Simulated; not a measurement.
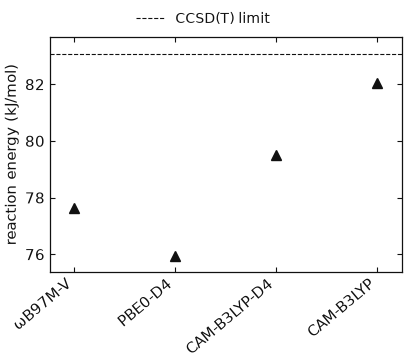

Electronic reaction energy of GaH₂SeF ([F][GaH][SeH]) + PH₃O₂ (OPO) → PH₃SeO₂ (OP(O)[SeH]) + GaH₂F ([F][GaH2]) (SMILES in brackets) at several levels (functionals in def2-TZVPP unless a basis is named), isolated molecules at PBE0-D4 triple-zeta geometries, minima by their frequencies, no zero-point or thermal terms. The line is frozen-core CCSD(T) at the basis limit (MP2 extrapolated from triple and quadruple zeta, plus CCSD(T) less MP2 in a smaller set). No dispersion term is added to CAM-B3LYP. The limit lies 4.3 kJ/mol from CCSD(T)/def2-TZVPP, so the line itself is uncertain by a part of that.

Which level comes closest to the line (CCSD(T) limit), and which misses most?

Closest CAM-B3LYP (82.0 kJ/mol), against 83.1 kJ/mol; farthest PBE0-D4 (76.0 kJ/mol).

Give the values.

```csv
level,kJ/mol,less CCSD(T) limit
ωB97M-V,77.6,−5.4
PBE0-D4,76.0,−7.1
CAM-B3LYP-D4,79.5,−3.6
CAM-B3LYP,82.0,−1.0
CCSD(T) limit,83.1,0.0
```

Known limits of this run: no scalar relativity up to krypton; outer-core shells are correlated without core-valence functions, which makes the correlated values less sure.
